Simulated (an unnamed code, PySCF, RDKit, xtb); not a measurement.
# Which structure has the formula AlBGeH4Cl2?, part 3 of 3

Given the formula AlBGeH4Cl2 and nothing else, which arrangement of the atoms is the most stable in the gas at 400 K, and what are its properties?

xtb, the unnamed code and PySCF; isolated molecules. Earlier steps stand in the parts before.

### 16 Electronic excitations (TD-CAM-B3LYP/def2-SVPD)

An in-house driver calls PySCF's response routines at TD-CAM-B3LYP/def2-SVPD; it has no typed input.

Log:

```text
coarse grid: 41472 points
cycle   1  E = -3266.6236095823  dE = -2.566e-01  |g| = 5.540e-01  |ddm| = 3.635e+00
cycle   2  E = -3266.6402691477  dE = -1.666e-02  |g| = 5.569e-01  |ddm| = 1.745e+00
cycle   3  E = -3266.6976700842  dE = -5.740e-02  |g| = 3.342e-02  |ddm| = 7.871e-01
cycle   4  E = -3266.6979545545  dE = -2.845e-04  |g| = 2.029e-02  |ddm| = 9.539e-02
cycle   5  E = -3266.6980616741  dE = -1.071e-04  |g| = 3.084e-03  |ddm| = 3.657e-02
cycle   6  E = -3266.6980669480  dE = -5.274e-06  |g| = 1.491e-03  |ddm| = 1.047e-02
final grid: 81120 points
cycle   7  E = -3266.6980469474  dE = -4.265e-07  |g| = 1.345e-03  |ddm| = 5.917e-03
cycle   8  E = -3266.6980469303  dE =  1.705e-08  |g| = 1.518e-03  |ddm| = 4.776e-03
cycle   9  E = -3266.6980476276  dE = -6.972e-07  |g| = 1.169e-04  |ddm| = 2.438e-03
cycle  10  E = -3266.6980476333  dE = -5.708e-09  |g| = 4.753e-05  |ddm| = 2.474e-04
cycle  11  E = -3266.6980476354  dE = -2.114e-09  |g| = 1.564e-05  |ddm| = 2.874e-04
cycle  12  E = -3266.6980476355  dE = -7.731e-11  |g| = 1.994e-06  |ddm| = 3.700e-05
converged SCF energy = -3266.6980476355

Static polarisability (au): isotropic 104.575, principal 87.478 100.589 125.658

Singlet excitations
state   eV       nm        f      main configurations
  1   4.3653    284.0   0.12475   H->L 0.91
  2   5.3773    230.6   0.02641   H-3->L 0.66, H-4->L 0.10
  3   5.7345    216.2   0.39875   H->L+1 0.88
  4   6.0040    206.5   0.00028   H-1->L 0.26, H-6->L 0.20, H-5->L 0.17
  5   6.0818    203.9   0.02814   H-1->L 0.58, H-5->L 0.13, H-2->L 0.09
  6   6.4882    191.1   0.01579   H-2->L 0.71, H-5->L 0.17
  7   6.5308    189.8   0.00845   H->L+2 0.71, H->L+3 0.10, H->L+6 0.09
  8   6.6504    186.4   0.00928   H->L+3 0.72, H->L+2 0.11

Triplet excitations (Tamm-Dancoff, eV): 2.7213 4.6645 5.0092
```

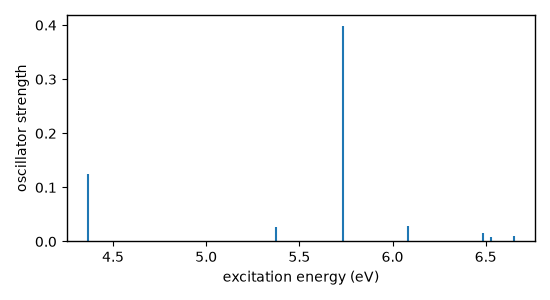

Vertical excitations as sticks.

The roots found:

```csv
excited state,energy (eV),strength
1,4.365,0.1247
2,5.377,0.0264
3,5.734,0.3987
4,6.004,0.0003
5,6.082,0.0281
6,6.488,0.0158
7,6.531,0.0084
8,6.650,0.0093
```

### 17 NMR shieldings (GIAO PBE0/pcSseg-1)

An in-house driver calls PySCF's response routines at GIAO PBE0/pcSseg-1; it has no typed input.

Log:

```text
coarse grid: 41472 points
cycle   1  E = -3266.1070799155  dE = -3.187e-01  |g| = 9.663e-01  |ddm| = 2.891e+00
cycle   2  E = -3266.0199286910  dE =  8.715e-02  |g| = 1.094e+00  |ddm| = 1.603e+00
cycle   3  E = -3266.2135004882  dE = -1.936e-01  |g| = 1.364e-01  |ddm| = 1.095e+00
cycle   4  E = -3266.2183496444  dE = -4.849e-03  |g| = 6.615e-02  |ddm| = 2.559e-01
cycle   5  E = -3266.2198991710  dE = -1.550e-03  |g| = 7.912e-03  |ddm| = 8.583e-02
cycle   6  E = -3266.2199170780  dE = -1.791e-05  |g| = 2.242e-03  |ddm| = 1.366e-02
cycle   7  E = -3266.2199186973  dE = -1.619e-06  |g| = 4.762e-04  |ddm| = 3.466e-03
final grid: 81120 points
cycle   8  E = -3266.2199318680  dE = -2.863e-08  |g| = 5.011e-04  |ddm| = 1.327e-03
cycle   9  E = -3266.2199318574  dE =  1.061e-08  |g| = 5.586e-04  |ddm| = 1.135e-03
cycle  10  E = -3266.2199319199  dE = -6.252e-08  |g| = 2.373e-05  |ddm| = 5.928e-04
cycle  11  E = -3266.2199319200  dE = -8.549e-11  |g| = 5.907e-06  |ddm| = 2.363e-05
converged SCF energy = -3266.2199319200

GIAO shielding tensors (ppm)
atom      isotropic    diamagn.    paramagn.     s11        s22        s33       span
  0 Al     373.625     790.857    -417.232    315.985    360.114    444.776    128.791
  1 B       87.460     195.033    -107.572      8.789    103.805    149.788    140.999
  2 Cl     822.824    1145.910    -323.086    629.933    823.199   1015.340    385.407
  3 Cl     822.211    1146.956    -324.746    657.758    823.884    984.989    327.232
  4 Ge     998.621    2761.622   -1763.001    198.760   1272.589   1524.514   1325.754
  5 H       26.230      29.501      -3.271     21.205     28.040     29.444      8.239
  6 H       25.943      29.929      -3.987     19.087     26.834     31.907     12.820
  7 H       24.563      29.903      -5.339     18.497     22.248     32.945     14.448
  8 H       24.833      29.551      -4.718     18.827     21.286     34.386     15.559
```

Isotropic shieldings (absolute, not shifts):

```csv
atoms,shielding (ppm)
Al1,373.6
B2,87.5
Cl3,822.8
Cl4,822.2
Ge5,998.6
H6,26.23
H7,25.94
H8,24.56
H9,24.83
```

### 18 The cation at the same geometry (PBE0/def2-SVPD)

Contents of input.yaml:

```yaml
crystal:
  periodic: [false, false, false]
  atoms:
    - {symbol: Al, position_ang: [-1.262631, 2.810043, 1.886626]}
    - {symbol: B, position_ang: [-1.262641, 1.110235, 0.583617]}
    - {symbol: Cl, position_ang: [-2.532079, 4.407308, 1.402864]}
    - {symbol: Cl, position_ang: [-0.613412, 2.705458, 3.884092]}
    - {symbol: Ge, position_ang: [0.650015, 1.250305, 0.520766]}
    - {symbol: H, position_ang: [-1.931102, 1.413827, -0.362422]}
    - {symbol: H, position_ang: [-1.789228, 0.745017, 1.627223]}
    - {symbol: H, position_ang: [1.609850, 1.028633, 1.696449]}
    - {symbol: H, position_ang: [1.397705, 1.857549, -0.672417]}
basis:
  gaussian:
    orbitals: def2-SVPD
total_charge: 1
magnetization:
  spin_polarized: true
  initial_magnetization: 1
hamiltonian:
  xc: pbe0
```

The run is started by

```sh
$ dft run input.yaml --threads 2 --pin off --max-ram 4350MiB --events-out events.jsonl --progress --plain --runs-dir runs
```

Log, shortened:

```text
Warning: RAYON_NUM_THREADS=2 ignored (pool sized by the plan → 2); use --threads N
[... 2 set-up lines as earlier in the session ...]
[...]
1586 factors; integrals over basis functions are off by at most 1.4e-3 eV
[...]
mean field -88859.26160757 eV, -3265.5176331073 hartree, gradient 4.6e-5 eV, S^2 0.754884; 2 other end points of the search recorded, 0 dependent functions left out
reference -88859.26165164 eV, -3265.5176347268 hartree; 44, 43 occupied and 124, 125 virtual orbitals, 1586 factors
Total energy: -88859.26165164 eV, -3265.5176347268 hartree
```

Run time: 10 s. Hardware: 2 threads of Intel Xeon 6975P-C (Granite Rapids), shared host; peak memory 0.75 GiB.

Difference from the parent: 9.42 eV.

### 19 The anion at the same geometry (PBE0/def2-SVPD)

Contents of input.yaml:

```yaml
basis:
  gaussian:
    orbitals: def2-SVPD
crystal:
  periodic: [false, false, false]
  atoms:
    - symbol: Al
      position_ang: [-1.262631, 2.810043, 1.886626]
    - symbol: B
      position_ang: [-1.262641, 1.110235, 0.583617]
    - symbol: Cl
      position_ang: [-2.532079, 4.407308, 1.402864]
    - symbol: Cl
      position_ang: [-0.613412, 2.705458, 3.884092]
    - symbol: Ge
      position_ang: [0.650015, 1.250305, 0.520766]
    - symbol: H
      position_ang: [-1.931102, 1.413827, -0.362422]
    - symbol: H
      position_ang: [-1.789228, 0.745017, 1.627223]
    - symbol: H
      position_ang: [1.609850, 1.028633, 1.696449]
    - symbol: H
      position_ang: [1.397705, 1.857549, -0.672417]
total_charge: -1
magnetization:
  spin_polarized: true
  initial_magnetization: 1
hamiltonian:
  xc: {name: PBE0}
scf:
  lower_state_search: "off"
```

The run is started by

```sh
$ dft run input.yaml --threads 2 --pin off --max-ram 4350MiB --events-out events.jsonl --progress --plain --runs-dir runs
```

Log, shortened:

```text
Warning: RAYON_NUM_THREADS=2 ignored (pool sized by the plan → 2); use --threads N
[... 2 set-up lines as earlier in the session ...]
[...]
1586 factors; integrals over basis functions are off by at most 1.4e-3 eV
[...]
mean field -88869.81746769 eV, -3265.9055538117 hartree, gradient 8.9e-6 eV, S^2 0.758498; 0 other end points of the search recorded, 0 dependent functions left out
reference -88869.81751210 eV, -3265.9055554437 hartree; 45, 44 occupied and 123, 124 virtual orbitals, 1586 factors
Total energy: -88869.81751210 eV, -3265.9055554437 hartree
Checks for a lower state left out: stability, starts, cluster_reference, orbital_swaps, neighbouring_geometries, increment
```

Wall time 6.9 s (2 threads of Intel Xeon 6975P-C (Granite Rapids), shared host); peak memory 0.57 GiB.

Parent less the species with the added electron: 1.14 eV.

### 20 The triplet at the same geometry (PBE0/def2-SVPD)

Edit input.yaml of step 19 so:

```diff
@@ -1,4 +1 @@
-basis:
-  gaussian:
-    orbitals: def2-SVPD
 crystal:
@@ -24,9 +21,5 @@
       position_ang: [1.397705, 1.857549, -0.672417]
-total_charge: -1
-magnetization:
-  spin_polarized: true
-  initial_magnetization: 1
-hamiltonian:
-  xc: {name: PBE0}
-scf:
-  lower_state_search: "off"
+basis:
+  gaussian: {orbitals: def2-SVPD}
+magnetization: {spin_polarized: true, initial_magnetization: 2}
+hamiltonian: {xc: {name: PBE0}}
```

The run is started by

```sh
$ dft run input.yaml --threads 2 --pin off --max-ram 4350MiB --events-out events.jsonl --progress --plain --runs-dir runs
```

Log, shortened:

```text
Warning: RAYON_NUM_THREADS=2 ignored (pool sized by the plan → 2); use --threads N
[... 2 set-up lines as earlier in the session ...]
[...]
1586 factors; integrals over basis functions are off by at most 1.4e-3 eV
[...]
mean field -88866.04528874 eV, -3265.7669287922 hartree, gradient 6.6e-5 eV, S^2 2.009329; 0 other end points of the search recorded, 0 dependent functions left out
reference -88866.04533621 eV, -3265.7669305369 hartree; 45, 43 occupied and 123, 125 virtual orbitals, 1586 factors
Total energy: -88866.04533621 eV, -3265.7669305369 hartree
```

Run time: 7.5 s. Hardware: 2 threads of Intel Xeon 6975P-C (Granite Rapids), shared host; peak memory 0.75 GiB.

It lies 2.64 eV above the singlet.

### 21 Summary of results

This closing draws on all 3 parts.

| quantity | value |
| --- | --- |
| lowest structure found | [Cl][Al]1([Cl])[BH2][GeH2]1 ‡, singlet, C1 |
| next finalist | [BH2][GeH2][Al]([Cl])[Cl], singlet, 2.4 kcal/mol higher in G |
| share at equilibrium, among the finalists | 94.7 % |
| funnel | 99 starts, 79 minima at GFN2-xTB, 19 screening runs, 4 rescued, 6 relaxed, 4 ranked |
| harmonic wavenumbers, lowest and highest (PBE0-D3(BJ)/pcseg-1) | 47 and 2698 cm⁻¹ |
| rotational constants, same geometry | 0.06702, 0.02745, 0.02084 cm⁻¹ |
| dipole moment (PBE0/def2-SVPD) | 2.96 D |
| HOMO energy (PBE0/def2-SVPD) | -7.65 eV |
| LUMO energy (PBE0/def2-SVPD) | -2.75 eV |
| HOMO–LUMO gap (PBE0/def2-SVPD) | 4.90 eV |
| lowest excitation (TD-CAM-B3LYP/def2-SVPD) | 4.37 eV (f = 0.125) |
| strongest of the states computed, same level | 5.73 eV (f = 0.399) |
| lowest triplet excitation, same level, Tamm-Dancoff | 2.72 eV |
| vertical ionisation energy | 9.42 eV |
| vertical electron affinity | 1.14 eV |
| vertical triplet less singlet | +2.64 eV |

What this shows: The search ends on `[Cl][Al]1([Cl])[BH2][GeH2]1` ‡. The margin, 2.4 kcal/mol, is modest. PBE0-D3(BJ)/pcseg-1 and MP2/def2-SVP already put its bonding pattern lowest among the structures in one piece; HF/def2-SVP favours the singlet [BH2][GeH2][Al]([Cl])[Cl]. 4 minima inside the window were never screened. Lowest found is not proven lowest: the search is finite, and each finalist counts with one conformer. Patterns outside the rules of the enumeration were met only by chance.

‡ marks the bonded skeleton alone, with all bonds drawn single: no Lewis structure was assigned that passes a check against the bond lengths.
